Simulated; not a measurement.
**Geometry relaxation, with input and output: SiNH₃F**

System: SiNH₃F, multiplicity 2.
Method: r2SCAN/def2-SVP, UKS.

Figures and captions count atoms from 1; the log counts them from 0 in places.

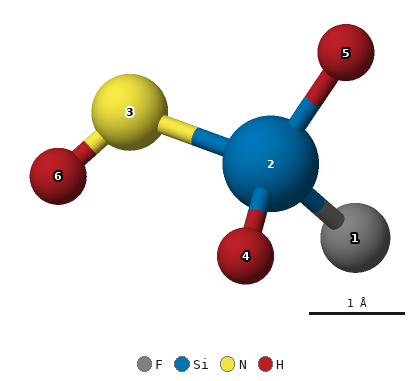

**Figure 1.** The structure as given in the input (ball-and-stick view, seen at a tilt; atoms are numbered from 1 in the order of the input).

## Input file
```yaml
crystal:
  periodic: [false, false, false]
  atoms:
    - {symbol: F, position_ang: [-1.561500, 0.994300, -1.776700]}
    - {symbol: Si, position_ang: [-0.375000, 1.301800, -0.745900]}
    - {symbol: N, position_ang: [0.514800, -0.094800, -0.335900]}
    - {symbol: H, position_ang: [0.517200, 2.267200, -1.426700]}
    - {symbol: H, position_ang: [-1.010100, 1.839400, 0.475900]}
    - {symbol: H, position_ang: [1.264300, -0.336200, -0.970000]}
basis:
  gaussian: {orbitals: def2-SVP}
magnetization: {spin_polarized: true, initial_magnetization: 1}
hamiltonian: {xc: r2scan}
relax: {}
```

Run as:
```bash
dft run run.yaml --threads 1 --pin off --max-ram 3480MiB --events-out events.jsonl --progress --plain --runs-dir runs
```

## What the program printed
```
The last accepted step is kept in runs//last_step.txt (removed where the run ends without a failure and the disk answers)
Functional definition: r2SCAN
  name "r2SCAN"
  parameter k0 = 0.174
  parameter k1 = 0.065
  parameter a1 = 4.9479
  exchange = r2scan_x(k0 = k0, k1 = k1, a1 = a1)
  correlation = r2scan_c
690 factors; their error is unknown
mean field evaluation 1: about -12118.3260 eV, gradient 3.7e1 eV
mean field evaluation 2: about -12099.7387 eV, gradient 6.9e1 eV
mean field evaluation 4: about -12124.3628 eV, gradient 6.7e0 eV
mean field evaluation 8: about -12124.5557 eV, gradient 2.2e-1 eV
mean field evaluation 16: about -12124.5085 eV, gradient 2.4e-3 eV
mean field -12124.50852296 eV, -445.5674699318 hartree, gradient 2.4e-5 eV, S^2 0.753795; 2 other end points of the search recorded, 0 dependent functions left out
the calculation of the forces begins
reference -12124.50853137 eV, -445.5674702409 hartree; 17, 16 occupied and 44, 45 virtual orbitals, 690 factors
relax step   1: F+E_penalty+E_count = -12124.50852296 eV  Δ(F+E_penalty+E_count) = +0.000e0 eV  max|allowed force component| = 1.276e0 eV/Å  Δτ_max = 0.0000 Å  (55 SCF iters, accepted)
these checks for a lower state are left out or cut short: starts, cluster_reference, orbital_swaps, neighbouring_geometries, increment
690 factors; their error is unknown
mean field evaluation 32: about -12124.5973 eV, gradient 3.2e-2 eV
mean field -12124.59734788 eV, -445.5707341875 hartree, gradient 2.1e-5 eV, S^2 0.754048; 0 other end points of the search recorded, 0 dependent functions left out
the calculation of the forces begins
reference -12124.59735632 eV, -445.5707344974 hartree; 17, 16 occupied and 44, 45 virtual orbitals, 690 factors
relax step   2: F+E_penalty+E_count = -12124.59734788 eV  Δ(F+E_penalty+E_count) = -8.882e-2 eV  max|allowed force component| = 7.301e-1 eV/Å  Δτ_max = 0.1070 Å  (41 SCF iters, accepted)
these checks for a lower state are left out or cut short: starts, cluster_reference, orbital_swaps, neighbouring_geometries, increment
690 factors; their error is unknown
mean field -12124.58630901 eV, -445.5703285163 hartree, gradient 3.7e-5 eV, S^2 0.754650; 0 other end points of the search recorded, 0 dependent functions left out
the calculation of the forces begins
reference -12124.58631751 eV, -445.5703288286 hartree; 17, 16 occupied and 44, 45 virtual orbitals, 690 factors
relax step   3: F+E_penalty+E_count = -12124.58630901 eV  Δ(F+E_penalty+E_count) = +1.104e-2 eV  max|allowed force component| = 1.844e0 eV/Å  Δτ_max = 0.1954 Å  (40 SCF iters, rejected (line search))
these checks for a lower state are left out or cut short: starts, cluster_reference, orbital_swaps, neighbouring_geometries, increment
690 factors; their error is unknown
mean field -12124.64829509 eV, -445.5726064628 hartree, gradient 1.9e-5 eV, S^2 0.754283; 0 other end points of the search recorded, 0 dependent functions left out
the calculation of the forces begins
reference -12124.64830350 eV, -445.5726067720 hartree; 17, 16 occupied and 44, 45 virtual orbitals, 690 factors
relax step   4: F+E_penalty+E_count = -12124.64829509 eV  Δ(F+E_penalty+E_count) = -5.095e-2 eV  max|allowed force component| = 5.758e-1 eV/Å  Δτ_max = 0.0975 Å  (41 SCF iters, accepted)
these checks for a lower state are left out or cut short: starts, cluster_reference, orbital_swaps, neighbouring_geometries, increment
690 factors; their error is unknown
mean field -12124.68926601 eV, -445.5741121162 hartree, gradient 2.4e-5 eV, S^2 0.754643; 0 other end points of the search recorded, 0 dependent functions left out
the calculation of the forces begins
reference -12124.68927441 eV, -445.5741124251 hartree; 17, 16 occupied and 44, 45 virtual orbitals, 690 factors
relax step   5: F+E_penalty+E_count = -12124.68926601 eV  Δ(F+E_penalty+E_count) = -4.097e-2 eV  max|allowed force component| = 7.645e-1 eV/Å  Δτ_max = 0.0967 Å  (40 SCF iters, accepted)
these checks for a lower state are left out or cut short: starts, cluster_reference, orbital_swaps, neighbouring_geometries, increment
690 factors; their error is unknown
mean field evaluation 64: about -12124.7790 eV, gradient 4.0e-1 eV
mean field -12124.73820220 eV, -445.5759104881 hartree, gradient 1.2e-5 eV, S^2 0.754927; 0 other end points of the search recorded, 0 dependent functions left out
the calculation of the forces begins
reference -12124.73821062 eV, -445.5759107977 hartree; 17, 16 occupied and 44, 45 virtual orbitals, 690 factors
relax step   6: F+E_penalty+E_count = -12124.73820220 eV  Δ(F+E_penalty+E_count) = -4.894e-2 eV  max|allowed force component| = 4.102e-1 eV/Å  Δτ_max = 0.1500 Å  (40 SCF iters, accepted)
these checks for a lower state are left out or cut short: starts, cluster_reference, orbital_swaps, neighbouring_geometries, increment
690 factors; their error is unknown
mean field -12124.76474431 eV, -445.5768858928 hartree, gradient 2.0e-5 eV, S^2 0.755211; 0 other end points of the search recorded, 0 dependent functions left out
the calculation of the forces begins
reference -12124.76475281 eV, -445.5768862050 hartree; 17, 16 occupied and 44, 45 virtual orbitals, 690 factors
relax step   7: F+E_penalty+E_count = -12124.76474431 eV  Δ(F+E_penalty+E_count) = -2.654e-2 eV  max|allowed force component| = 3.382e-1 eV/Å  Δτ_max = 0.2000 Å  (40 SCF iters, accepted)
these checks for a lower state are left out or cut short: starts, cluster_reference, orbital_swaps, neighbouring_geometries, increment
690 factors; their error is unknown
mean field -12124.77477249 eV, -445.5772544216 hartree, gradient 9.5e-6 eV, S^2 0.755216; 0 other end points of the search recorded, 0 dependent functions left out
the calculation of the forces begins
reference -12124.77478096 eV, -445.5772547329 hartree; 17, 16 occupied and 44, 45 virtual orbitals, 690 factors
relax step   8: F+E_penalty+E_count = -12124.77477249 eV  Δ(F+E_penalty+E_count) = -1.003e-2 eV  max|allowed force component| = 9.815e-2 eV/Å  Δτ_max = 0.0454 Å  (39 SCF iters, accepted)
these checks for a lower state are left out or cut short: starts, cluster_reference, orbital_swaps, neighbouring_geometries, increment
690 factors; their error is unknown
mean field -12124.77551645 eV, -445.5772817615 hartree, gradient 1.7e-5 eV, S^2 0.755211; 0 other end points of the search recorded, 0 dependent functions left out
the calculation of the forces begins
reference -12124.77552494 eV, -445.5772820733 hartree; 17, 16 occupied and 44, 45 virtual orbitals, 690 factors
relax step   9: F+E_penalty+E_count = -12124.77551645 eV  Δ(F+E_penalty+E_count) = -7.440e-4 eV  max|allowed force component| = 8.516e-2 eV/Å  Δτ_max = 0.0182 Å  (39 SCF iters, accepted)
these checks for a lower state are left out or cut short: starts, cluster_reference, orbital_swaps, neighbouring_geometries, increment
690 factors; their error is unknown
mean field evaluation 96: about -12124.7762 eV, gradient 3.4e-5 eV
mean field -12124.77617245 eV, -445.5773058690 hartree, gradient 1.7e-5 eV, S^2 0.755232; 0 other end points of the search recorded, 0 dependent functions left out
the calculation of the forces begins
reference -12124.77618093 eV, -445.5773061809 hartree; 17, 16 occupied and 44, 45 virtual orbitals, 690 factors
relax step  10: F+E_penalty+E_count = -12124.77617245 eV  Δ(F+E_penalty+E_count) = -6.560e-4 eV  max|allowed force component| = 2.009e-2 eV/Å  Δτ_max = 0.0132 Å  (37 SCF iters, accepted)
these checks for a lower state are left out or cut short: starts, cluster_reference, orbital_swaps, neighbouring_geometries, increment
690 factors; their error is unknown
mean field -12124.77624971 eV, -445.5773087084 hartree, gradient 7.7e-6 eV, S^2 0.755247; 0 other end points of the search recorded, 0 dependent functions left out
the calculation of the forces begins
reference -12124.77625820 eV, -445.5773090204 hartree; 17, 16 occupied and 44, 45 virtual orbitals, 690 factors
relax step  11: F+E_penalty+E_count = -12124.77624971 eV  Δ(F+E_penalty+E_count) = -7.726e-5 eV  max|allowed force component| = 6.290e-3 eV/Å  Δτ_max = 0.0080 Å  (39 SCF iters, accepted)
690 factors; their error is unknown
mean field evaluation 128: about -12124.5882 eV, gradient 1.4e0 eV
```

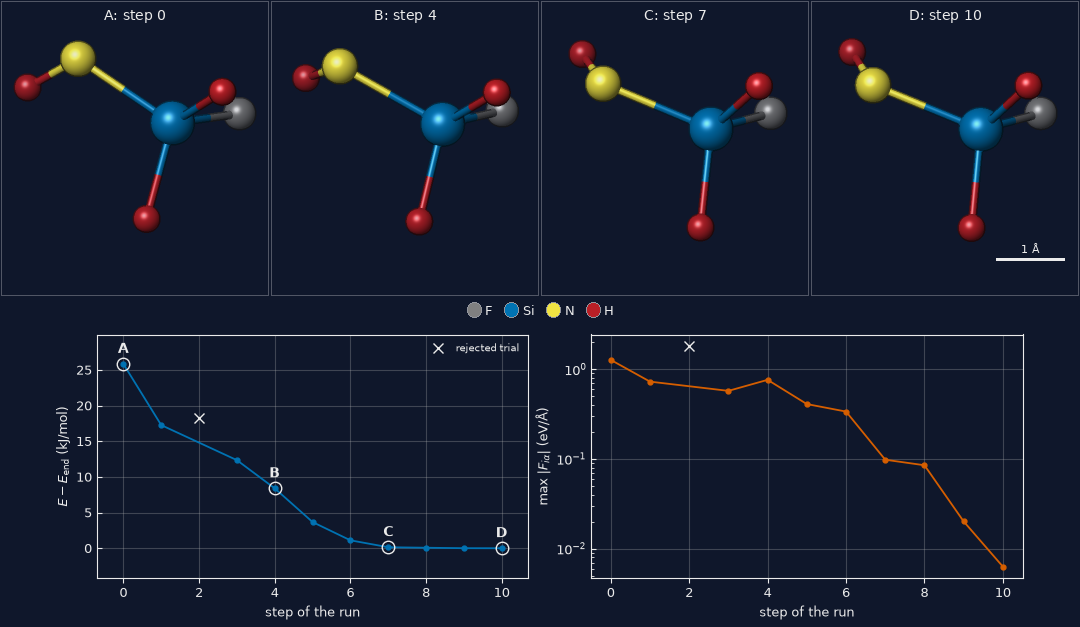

**Figure 2.** Frames of the relaxation (ball-and-stick view, seen at a tilt) above the curves, on which the letters mark them (the first geometry is step 0 here and step 1 in the log).

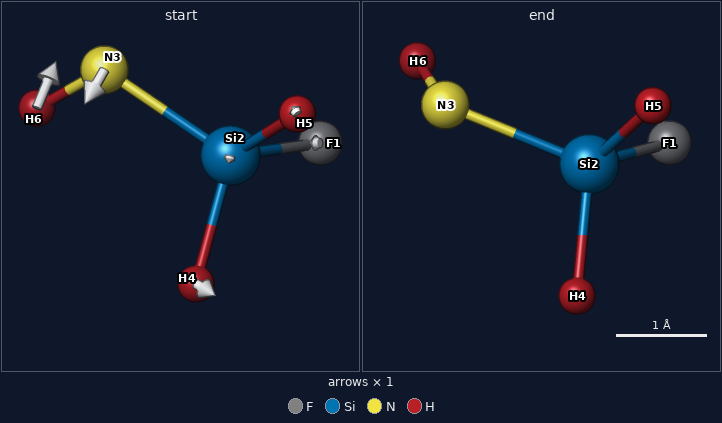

**Figure 3.** Before (left) and after (right) the relaxation, at one scale (ball-and-stick view, seen at a tilt). The white arrows give the displacements, at true length. The energy falls by 25.8 kJ/mol in 10 geometry steps. The largest force component goes from 1.3 to 0.0063 eV/Å. The line search rejected the trial step at point 2 (counted from 0) and went back. H6 moves most after the best rigid fit: 0.60 Å. By element the largest moves are H 0.60 Å, N 0.47 Å, F 0.16 Å, Si 0.10 Å. Among the contacts that change: Si2–N3 1.706 → 1.734 Å, F1–Si2 1.602 → 1.629 Å, N3–H6 1.011 → 1.027 Å, Si2–H4 1.480 → 1.489 Å. Among the angles that change: Si2–N3–H6 115.6° → 118.8°, F1–Si2–N3 112.6° → 115.6°, N3–Si2–H4 109.3° → 106.9°. (Atoms are counted from 1 in the order of the input.)

```
mean field -12124.77624971 eV, -445.5773087084 hartree, gradient 7.8e-6 eV, S^2 0.755247; 3 other end points of the search recorded, 0 dependent functions left out
the calculation of the forces begins
reference -12124.77625820 eV, -445.5773090204 hartree; 17, 16 occupied and 44, 45 virtual orbitals, 690 factors
Total energy: -12124.77625820 eV, -445.5773090204 hartree
Atom 0 at    -1.434990     0.919964    -1.878146 Å, force    -0.000839     0.001657    -0.000095 eV/Å
Atom 1 at    -0.314839     1.370516    -0.784397 Å, force    -0.003494     0.006290     0.000082 eV/Å
Atom 2 at     0.878530     0.173582    -0.397853 Å, force     0.001557    -0.002124    -0.000355 eV/Å
Atom 3 at     0.412733     2.545833    -1.336752 Å, force    -0.000872    -0.003032     0.000727 eV/Å
Atom 4 at    -1.023895     1.702517     0.481550 Å, force     0.001918    -0.002302    -0.002420 eV/Å
Atom 5 at     0.832162    -0.740712    -0.863702 Å, force     0.001730    -0.000489     0.002062 eV/Å
Dipole moment:     0.031088    -0.084612    -0.015868 e Å
```

## Trajectory as extended XYZ (Å, eV, eV/Å), 11 frames, from step=1 to step=11
```
6
Properties=species:S:1:pos:R:3:forces:R:3 step=1 energy=-12124.50852
F    -1.5615    0.9943   -1.7767   -0.6247  -0.3877  -0.5764
Si   -0.3750    1.3018   -0.7459   -0.2067   1.2760   0.1685
N     0.5148   -0.0948   -0.3359    0.2436  -0.9798   0.8517
H     0.5172    2.2672   -1.4267    0.1646   0.3194   0.0334
H    -1.0101    1.8394    0.4759   -0.0024   0.0824   0.0685
H     1.2643   -0.3362   -0.9700    0.4257  -0.3102  -0.5457
6
Properties=species:S:1:pos:R:3:forces:R:3 step=2 energy=-12124.59735
F    -1.5415    0.9380   -1.7865   -0.2589  -0.1812  -0.3354
Si   -0.3664    1.3187   -0.7479   -0.1647   0.7287   0.2088
N     0.5543   -0.0762   -0.2990    0.7301  -0.5353  -0.0046
H     0.5074    2.3445   -1.3918    0.0619  -0.0024   0.0259
H    -1.0194    1.8642    0.4654   -0.0372   0.0019  -0.0101
H     1.2153   -0.4174   -1.0195   -0.3312  -0.0117   0.1154
6
Properties=species:S:1:pos:R:3:forces:R:3 step=3 energy=-12124.58631 accepted=F
F    -1.4820    0.8576   -1.8048    0.1453   0.1730   0.0760
Si   -0.3558    1.3529   -0.7294   -0.0522  -0.2255  -0.0514
N     0.6598   -0.0053   -0.2432    1.0509  -0.8122  -1.8445
H     0.5052    2.4146   -1.3524   -0.0556  -0.1588   0.0521
H    -1.0650    1.8854    0.4615   -0.0205  -0.0578  -0.0627
H     1.0876   -0.5335   -1.1111   -1.0679   1.0813   1.8305
6
Properties=species:S:1:pos:R:3:forces:R:3 step=4 energy=-12124.64830
F    -1.5114    0.9042   -1.7959   -0.1560  -0.0862  -0.2447
Si   -0.3601    1.3259   -0.7389   -0.1595   0.3519   0.2368
N     0.6165   -0.0371   -0.2699    0.5758  -0.1771  -0.2096
H     0.5087    2.3636   -1.3703    0.0804  -0.0315   0.0153
H    -1.0411    1.8705    0.4591   -0.0478  -0.0214  -0.0133
H     1.1371   -0.4555   -1.0634   -0.2929  -0.0356   0.2154
6
Properties=species:S:1:pos:R:3:forces:R:3 step=5 energy=-12124.68927
F    -1.4893    0.8825   -1.8108   -0.0024   0.0243  -0.0386
Si   -0.3636    1.3361   -0.7271    0.0691  -0.1095   0.0684
N     0.6949    0.0176   -0.2554    0.3692  -0.1498  -0.7645
H     0.5160    2.3694   -1.3533    0.0076   0.0012   0.0281
H    -1.0690    1.8691    0.4607   -0.0487  -0.0348   0.0031
H     1.0606   -0.5030   -1.0934   -0.3947   0.2686   0.7035
6
Properties=species:S:1:pos:R:3:forces:R:3 step=6 energy=-12124.73820
F    -1.4684    0.8910   -1.8378    0.0080   0.0214  -0.0394
Si   -0.3523    1.3549   -0.7482    0.1958  -0.2012   0.2590
N     0.7836    0.1077   -0.2780   -0.0592   0.0305  -0.4102
H     0.5056    2.4124   -1.3608   -0.0866   0.0675   0.0293
H    -1.0653    1.7858    0.4795   -0.0460   0.0960  -0.0749
H     0.9465   -0.5801   -1.0340   -0.0120  -0.0142   0.2362
6
Properties=species:S:1:pos:R:3:forces:R:3 step=7 energy=-12124.76474
F    -1.4446    0.9133   -1.8645    0.0572   0.0111   0.0414
Si   -0.3253    1.3697   -0.7695    0.2752  -0.2699   0.0900
N     0.8677    0.1407   -0.3622   -0.3382   0.3334  -0.1674
H     0.4293    2.5277   -1.3445   -0.0448  -0.1204   0.0696
H    -1.0512    1.7472    0.4806    0.0991  -0.0662  -0.0988
H     0.8739   -0.7269   -0.9193   -0.0486   0.1120   0.0653
6
Properties=species:S:1:pos:R:3:forces:R:3 step=8 energy=-12124.77477
F    -1.4378    0.9143   -1.8743    0.0195  -0.0082   0.0034
Si   -0.3188    1.3678   -0.7806    0.0762  -0.0642   0.0653
N     0.8735    0.1662   -0.3755   -0.0982   0.0775  -0.0833
H     0.4208    2.5316   -1.3378    0.0108   0.0239  -0.0188
H    -1.0274    1.7143    0.4789   -0.0295   0.0099   0.0151
H     0.8394   -0.7226   -0.8901    0.0212  -0.0389   0.0183
6
Properties=species:S:1:pos:R:3:forces:R:3 step=9 energy=-12124.77552
F    -1.4320    0.9136   -1.8731   -0.0046   0.0177   0.0223
Si   -0.3177    1.3713   -0.7751    0.0408  -0.0732  -0.0852
N     0.8764    0.1692   -0.3932   -0.0380   0.0431   0.0248
H     0.4192    2.5359   -1.3383   -0.0057   0.0117   0.0179
H    -1.0343    1.7159    0.4816    0.0124  -0.0078   0.0168
H     0.8381   -0.7342   -0.8811   -0.0049   0.0086   0.0033
6
Properties=species:S:1:pos:R:3:forces:R:3 step=10 energy=-12124.77617
F    -1.4336    0.9170   -1.8763   -0.0015   0.0061   0.0006
Si   -0.3150    1.3709   -0.7822   -0.0020  -0.0201  -0.0078
N     0.8770    0.1720   -0.3938   -0.0037   0.0015  -0.0082
H     0.4145    2.5430   -1.3375    0.0042   0.0075   0.0005
H    -1.0259    1.7057    0.4812   -0.0009   0.0026   0.0057
H     0.8327   -0.7369   -0.8707    0.0039   0.0025   0.0091
6
Properties=species:S:1:pos:R:3:forces:R:3 step=11 energy=-12124.77625
F    -1.4350    0.9200   -1.8781   -0.0008   0.0017  -0.0001
Si   -0.3148    1.3705   -0.7844   -0.0035   0.0063   0.0001
N     0.8785    0.1736   -0.3979    0.0016  -0.0021  -0.0004
H     0.4127    2.5458   -1.3368   -0.0009  -0.0030   0.0007
H    -1.0239    1.7025    0.4815    0.0019  -0.0023  -0.0024
H     0.8322   -0.7407   -0.8637    0.0017  -0.0005   0.0021
```

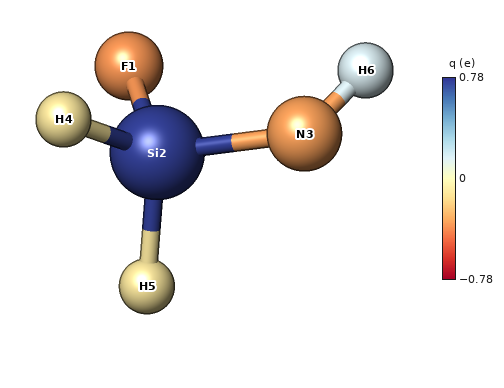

**Figure 4.** Mulliken charges, as the colour of each atom (ball-and-stick view, seen at a tilt; atoms are numbered from 1 in the order of the input). By element: F −0.36, Si +0.75, N −0.34 and H −0.10 to +0.15 e.

## Summary

```csv
quantity,value
outcome,converged
total energy,−445.577309 hartree
basis functions,61
largest force,0.007 eV/Å
⟨S²⟩,0.755
SCF solution under orbital rotations,stable
dipole moment,0.44 D
hardware,"1 thread of Intel Xeon @ 2.90GHz (Ice Lake), 32 GiB of memory available, shared host"
wall time,40 s
peak memory,0.19 GiB
```
